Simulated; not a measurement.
ZnC$_{8}$ (slab)

```
CELL_PARAMETERS angstrom
4.93140 0.00000 0.00000
-2.46570 4.27072 0.00000
0.00000 0.00000 17.00000
ATOMIC_POSITIONS crystal
C 0.16667 0.33333 0.23529
C 0.16667 0.83333 0.23529
C 0.66667 0.33333 0.23529
C 0.66667 0.83333 0.23529
C 0.33333 0.16667 0.23529
C 0.33333 0.66667 0.23529
C 0.83333 0.16667 0.23529
C 0.83333 0.66667 0.23529
Zn 0.27778 0.22222 0.45471
```

A point of a scan over the structure, not its minimum; PAW files of the earlier set (soft_1).

Computed with DFT PBE+D3(BJ), scalar-relativistic, plane waves, PAW.

In a PAW calculation such maps are meaningful between the atoms, not at the nuclei.

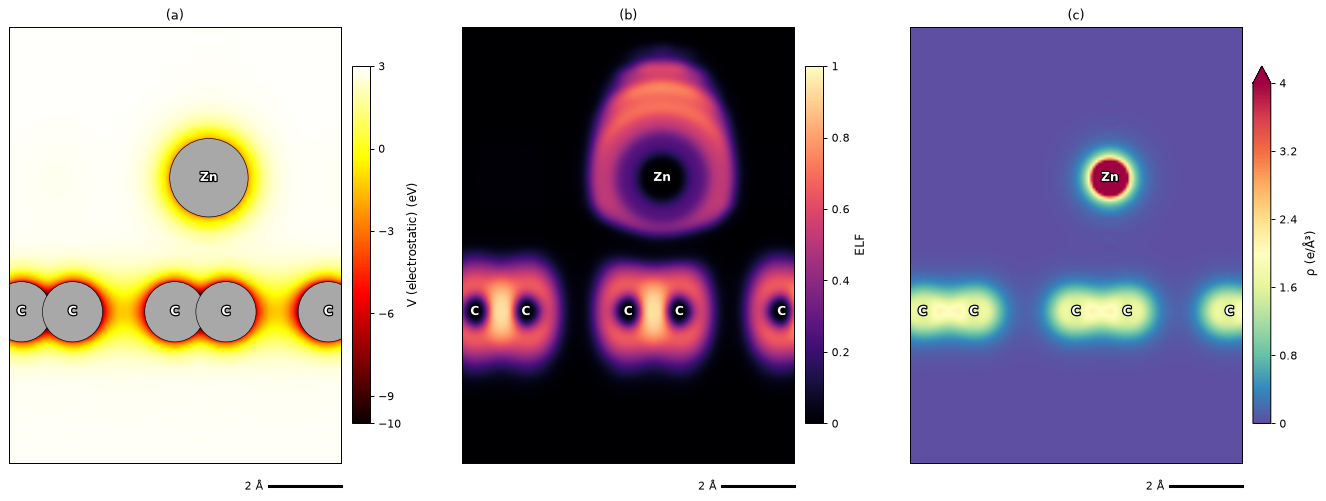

Figure 1. (a) electrostatic potential (local pseudopotential plus Hartree) felt by an electron; (b) electron localisation function; (c) valence pseudo-density on the (110) plane of the calculation cell, a cut from vacuum to vacuum. Grey discs cover the atomic cores in the potential map.

> What does the map show?

The section cuts through C and Zn sites. C–C (1.42 Å): ρ at the midpoint is about 2 e/Å³; the ELF peaks at about 0.95 between the atoms (a covalent bond). Zn–C (3.76 Å): ρ at the midpoint is about 0.02 e/Å³; the ELF is about 0.05 at the midpoint: no shared electron pair shows on this line. Zn–C (3.85 Å): ρ at the midpoint is about 0.03 e/Å³; the ELF is about 0.05 at the midpoint (no localised pair shows between them). The density dies away to nearly zero in the vacuum. Outside the cores the potential energy rises away from the atoms and is highest in the vacuum; its zero is arbitrary.

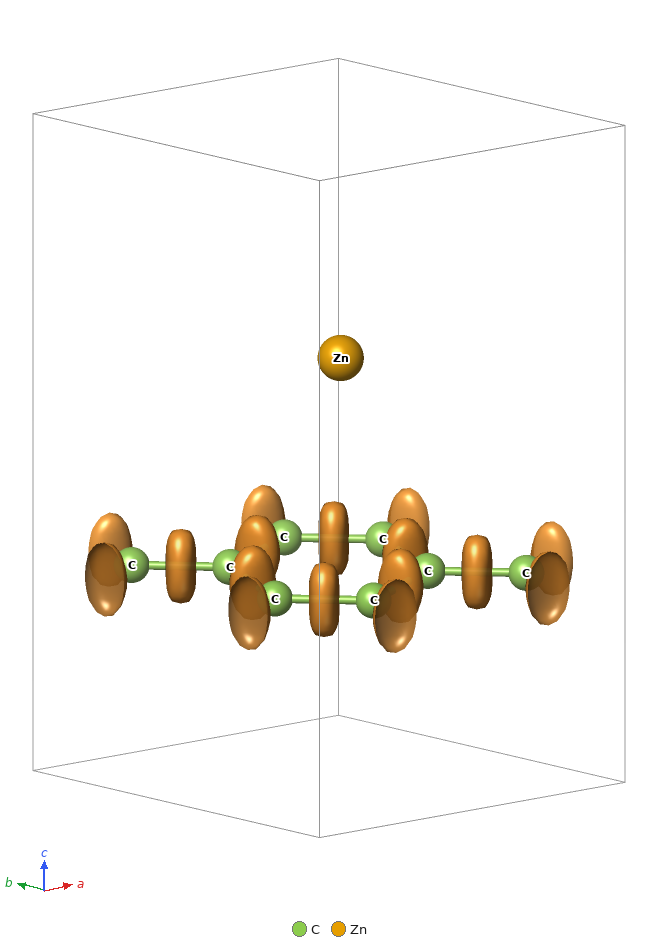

Figure 2. Isosurface of the ELF at 0.85 (orange), seen at an oblique angle. Only the valence region is drawn (cores and ρ < 0.01 e/Å³ removed). Sticks mark near contacts.

> Describe the localisation domains.

The ELF exceeds this value in twelve regions between bonded C–C atoms (shared pairs), counted in one cell of 9 atoms. Counts are for one cell; the picture repeats the cell along the surface.

Time and hardware: the PBE+D3(BJ) single point behind this (9 atoms in its input) took 17 s (wall time) on one thread of Arm Neoverse V2, with a peak memory of 0.49 GiB. The command was `dft run input.yaml --threads 1 --pin off --max-ram 3072MiB --backend cpu --events-out ev --progress --plain --runs-dir out`. The host was shared, so the time is rough. The program was a development build.
